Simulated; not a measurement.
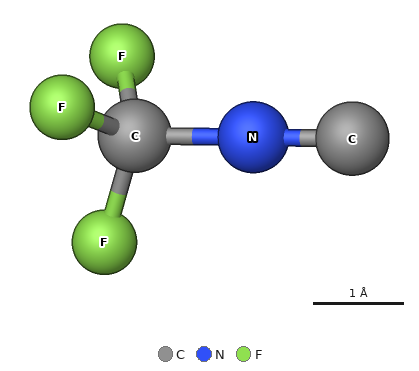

*The input geometry (ball-and-stick view, seen at a tilt).*

Bond lengths as drawn: C–F 1.32 Å and C–N 1.17 to 1.40 Å.

## Geometry relaxation of C2F3N

The run: geometry relaxation of C2F3N, SMILES [C-]#[N+]C(F)(F)F. Method and program: B3LYP/6-31G*, RKS.

The geometry comes from this level: PBE0-D4/def2-TZVP. Figures and captions count atoms from 1; the log counts them from 0 in places.

### Input file
```yaml
basis:
  gaussian:
    orbitals: "6-31G*"
crystal:
  periodic: [false, false, false]
  atoms:
    - {symbol: C, position_ang: [0.847870, -1.738560, 0.906050]}
    - {symbol: "N", position_ang: [0.383970, -0.786810, 0.410270]}
    - {symbol: C, position_ang: [-0.172600, 0.353950, -0.184440]}
    - {symbol: F, position_ang: [-1.291150, 0.037040, -0.816420]}
    - {symbol: F, position_ang: [0.677790, 0.873500, -1.054990]}
    - {symbol: F, position_ang: [-0.445880, 1.260880, 0.739530]}
magnetization:
  spin_polarized: false
hamiltonian:
  xc: {name: B3LYP}
relax:
  f_tol: 0.002
output:
  orbitals: {seedname: orbitals}
```

Run on 1 thread of Intel Xeon (Granite Rapids), 64 GiB of memory available, shared host.

Launch command:
```bash
dft run molecule.yaml --threads 1 --pin off --max-ram 3480MiB --events-out events.jsonl --progress --plain --runs-dir runs
```

### Log
```
The last accepted step is kept in runs//last_step.txt (removed where the run ends without a failure and the disk answers)
Functional definition: B3LYP
  name "B3LYP"
  parameter a0 = 0.2
  parameter ax = 0.72
  parameter ac = 0.81
  exchange = (1 - a0 - ax)*slater_x + ax*b88_x + a0*exact_x
  correlation = (1 - ac)*vwn_rpa_c + ac*lyp_c
888 factors; integrals over basis functions are off by at most 1.6e-4 eV
mean field evaluation 1: about -11708.3781 eV, gradient 5.0e1 eV
mean field evaluation 2: about -11705.9124 eV, gradient 6.5e1 eV
mean field evaluation 4: about -11712.3681 eV, gradient 1.9e0 eV
mean field evaluation 8: about -11712.4048 eV, gradient 2.1e-2 eV
mean field -11712.40475818 eV, -430.4229359102 hartree, gradient 2.5e-5 eV, S^2 0.000000; 0 other end points of the search recorded, 0 dependent functions left out
the calculation of the forces begins
reference -11712.40488324 eV, -430.4229405060 hartree; 23, 23 occupied and 67, 67 virtual orbitals, 888 factors
relax step   1: F+E_penalty+E_count = -11712.40475818 eV  Δ(F+E_penalty+E_count) = +0.000e0 eV  max|allowed force component| = 1.116e0 eV/Å  Δτ_max = 0.0000 Å  (24 SCF iters, accepted)
these checks for a lower state are left out or cut short: starts, cluster_reference, orbital_swaps, neighbouring_geometries, increment
888 factors; integrals over basis functions are off by at most 1.6e-4 eV
mean field evaluation 16: about -11712.3966 eV, gradient 3.9e-3 eV
mean field -11712.42453773 eV, -430.4236627949 hartree, gradient 1.8e-5 eV, S^2 0.000000; 0 other end points of the search recorded, 0 dependent functions left out
the calculation of the forces begins
reference -11712.42466295 eV, -430.4236673968 hartree; 23, 23 occupied and 67, 67 virtual orbitals, 888 factors
relax step   2: F+E_penalty+E_count = -11712.42453773 eV  Δ(F+E_penalty+E_count) = -1.978e-2 eV  max|allowed force component| = 2.205e-1 eV/Å  Δτ_max = 0.0138 Å  (30 SCF iters, accepted)
these checks for a lower state are left out or cut short: starts, cluster_reference, orbital_swaps, neighbouring_geometries, increment
888 factors; integrals over basis functions are off by at most 1.6e-4 eV
mean field -11712.42650585 eV, -430.4237351223 hartree, gradient 1.9e-5 eV, S^2 0.000000; 0 other end points of the search recorded, 0 dependent functions left out
the calculation of the forces begins
reference -11712.42663109 eV, -430.4237397246 hartree; 23, 23 occupied and 67, 67 virtual orbitals, 888 factors
relax step   3: F+E_penalty+E_count = -11712.42650585 eV  Δ(F+E_penalty+E_count) = -1.968e-3 eV  max|allowed force component| = 4.458e-2 eV/Å  Δτ_max = 0.0045 Å  (30 SCF iters, accepted)
these checks for a lower state are left out or cut short: starts, cluster_reference, orbital_swaps, neighbouring_geometries, increment
888 factors; integrals over basis functions are off by at most 1.6e-4 eV
mean field evaluation 32: about -11712.4265 eV, gradient 3.3e-5 eV
mean field -11712.42652940 eV, -430.4237359876 hartree, gradient 3.3e-5 eV, S^2 0.000000; 0 other end points of the search recorded, 0 dependent functions left out
the calculation of the forces begins
reference -11712.42665462 eV, -430.4237405895 hartree; 23, 23 occupied and 67, 67 virtual orbitals, 888 factors
relax step   4: F+E_penalty+E_count = -11712.42652940 eV  Δ(F+E_penalty+E_count) = -2.355e-5 eV  max|allowed force component| = 2.139e-2 eV/Å  Δτ_max = 0.0004 Å  (19 SCF iters, accepted)
these checks for a lower state are left out or cut short: starts, cluster_reference, orbital_swaps, neighbouring_geometries, increment
888 factors; integrals over basis functions are off by at most 1.7e-4 eV
mean field -11712.42653720 eV, -430.4237362743 hartree, gradient 3.5e-5 eV, S^2 0.000000; 0 other end points of the search recorded, 0 dependent functions left out
the calculation of the forces begins
reference -11712.42666241 eV, -430.4237408758 hartree; 23, 23 occupied and 67, 67 virtual orbitals, 888 factors
relax step   5: F+E_penalty+E_count = -11712.42653720 eV  Δ(F+E_penalty+E_count) = -7.802e-6 eV  max|allowed force component| = 4.571e-4 eV/Å  Δτ_max = 0.0004 Å  (19 SCF iters, accepted)
```

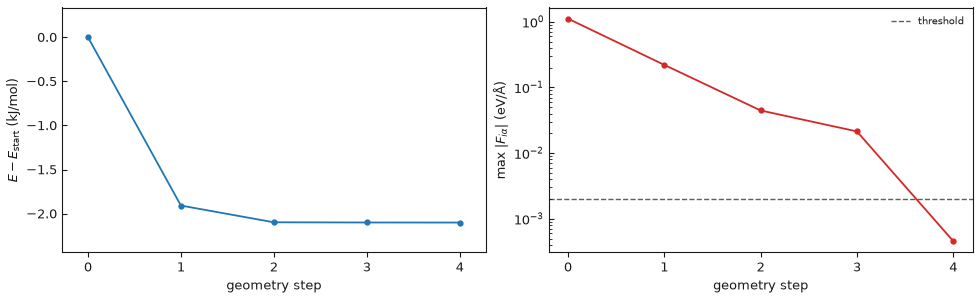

*Progress of the relaxation, step by step (the first geometry is step 0 here and step 1 in the log).*

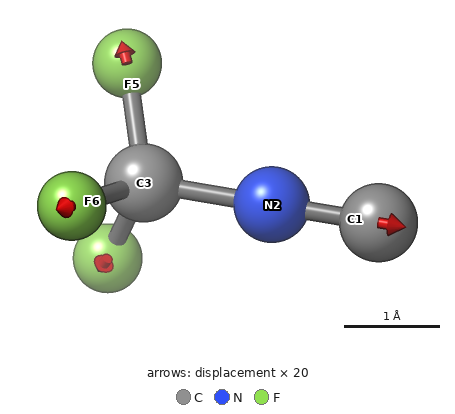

*The starting structure with the displacements as red arrows, magnified 20 times (ball-and-stick view, seen at a tilt). The two geometries are laid on each other by the best rigid fit.*

Over 4 geometry steps the energy falls by 2.10 kJ/mol. Largest force component: 1.1 eV/Å at the start, 0.00046 eV/Å at the end. C1 moves most after the best rigid fit: 0.016 Å. By element the largest moves are C 0.016 Å, F 0.013 Å, N 0.003 Å. Distances before and after: C3–F4 1.323 → 1.336 Å, C1–N2 1.169 → 1.182 Å, N2–C3 1.402 → 1.406 Å. (Atoms are counted from 1 in the order of the input.)

```
888 factors; integrals over basis functions are off by at most 1.7e-4 eV
mean field -11712.42653720 eV, -430.4237362743 hartree, gradient 3.5e-5 eV, S^2 0.000000; 1 other end points of the search recorded, 0 dependent functions left out
the calculation of the forces begins
reference -11712.42666241 eV, -430.4237408758 hartree; 23, 23 occupied and 67, 67 virtual orbitals, 888 factors
Total energy: -11712.42666241 eV, -430.4237408758 hartree
Atom 0 at     0.854085    -1.751124     0.912679 Å, force     0.000040     0.000331    -0.000002 eV/Å
Atom 1 at     0.385141    -0.789259     0.411528 Å, force    -0.000324    -0.000076    -0.000267 eV/Å
Atom 2 at    -0.173085     0.354872    -0.184959 Å, force     0.000218    -0.000125     0.000203 eV/Å
Atom 3 at    -1.302325     0.035367    -0.823063 Å, force     0.000421     0.000257     0.000208 eV/Å
Atom 4 at     0.685225     0.879569    -1.063845 Å, force    -0.000419    -0.000109     0.000315 eV/Å
Atom 5 at    -0.449041     1.270575     0.747661 Å, force     0.000064    -0.000279    -0.000457 eV/Å
Dipole moment:    -0.083889     0.172007    -0.089645 e Å
```

### Trajectory as extended XYZ (Å, eV, eV/Å), 5 frames, from step=1 to step=5
```
6
Properties=species:S:1:pos:R:3:forces:R:3 step=1 energy=-11712.40476
C     0.8479   -1.7386    0.9061    0.5441  -1.1157   0.5814
N     0.3840   -0.7868    0.4103   -0.4096   0.8411  -0.4377
C    -0.1726    0.3539   -0.1844    0.1105  -0.2276   0.1178
F    -1.2912    0.0370   -0.8164   -0.5705  -0.1898  -0.3162
F     0.6778    0.8735   -1.0550    0.4556   0.2451  -0.4406
F    -0.4459    1.2609    0.7395   -0.1301   0.4470   0.4953
6
Properties=species:S:1:pos:R:3:forces:R:3 step=2 energy=-11712.42454
C     0.8534   -1.7498    0.9119    0.0108  -0.0217   0.0115
N     0.3846   -0.7882    0.4110    0.0214  -0.0441   0.0229
C    -0.1736    0.3560   -0.1855    0.0733  -0.1505   0.0781
F    -1.2984    0.0366   -0.8209   -0.2205  -0.0633  -0.1244
F     0.6821    0.8779   -1.0608    0.1686   0.1015  -0.1717
F    -0.4481    1.2675    0.7443   -0.0536   0.1782   0.1836
6
Properties=species:S:1:pos:R:3:forces:R:3 step=3 energy=-11712.42651
C     0.8542   -1.7515    0.9128    0.0029  -0.0056   0.0031
N     0.3854   -0.7897    0.4118   -0.0172   0.0346  -0.0183
C    -0.1734    0.3555   -0.1853    0.0218  -0.0446   0.0232
F    -1.3022    0.0355   -0.8230   -0.0092   0.0004  -0.0059
F     0.6851    0.8796   -1.0638    0.0049   0.0062  -0.0076
F    -0.4491    1.2706    0.7475   -0.0032   0.0090   0.0055
6
Properties=species:S:1:pos:R:3:forces:R:3 step=4 energy=-11712.42653
C     0.8542   -1.7513    0.9128    0.0009  -0.0013   0.0009
N     0.3853   -0.7895    0.4117   -0.0090   0.0177  -0.0095
C    -0.1732    0.3552   -0.1851    0.0106  -0.0214   0.0112
F    -1.3023    0.0354   -0.8231   -0.0014   0.0013  -0.0012
F     0.6852    0.8796   -1.0639   -0.0001   0.0017  -0.0013
F    -0.4491    1.2706    0.7476   -0.0009   0.0020  -0.0001
6
Properties=species:S:1:pos:R:3:forces:R:3 step=5 energy=-11712.42654
C     0.8541   -1.7511    0.9127    0.0000   0.0003   0.0000
N     0.3851   -0.7893    0.4115   -0.0003  -0.0001  -0.0003
C    -0.1731    0.3549   -0.1850    0.0002  -0.0001   0.0002
F    -1.3023    0.0354   -0.8231    0.0004   0.0003   0.0002
F     0.6852    0.8796   -1.0638   -0.0004  -0.0001   0.0003
F    -0.4490    1.2706    0.7477    0.0001  -0.0003  -0.0005
```

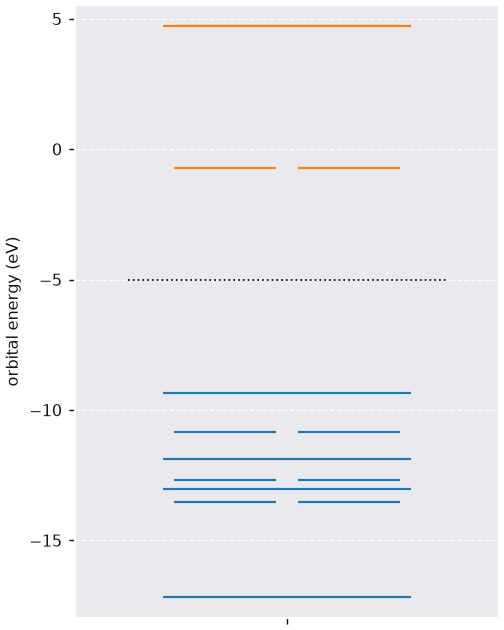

*Orbital energies near the frontier; the dotted line parts filled from empty levels, and levels within 0.02 eV of each other stand side by side.*

Highest filled −9.35 eV, lowest empty −0.70 eV, 8.65 eV apart.

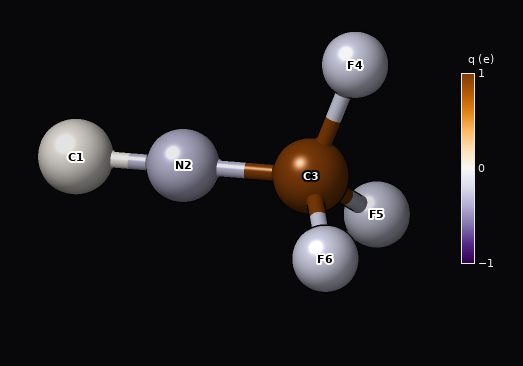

*Mulliken charges, as the colour of each atom (ball-and-stick view, seen at a tilt; atoms are numbered from 1 in the order of the input).*

By element: C +0.03 to +0.98, N −0.31 and F −0.23 e.

### Results in brief

- outcome: converged
- total energy: −430.423741 hartree
- basis functions: 90
- largest force: 0.001 eV/Å
- SCF solution under orbital rotations: stable
- HOMO: −9.35 eV
- LUMO: −0.70 eV
- dipole moment: 1.02 D
- wall time: 11 s
- peak memory: 0.19 GiB
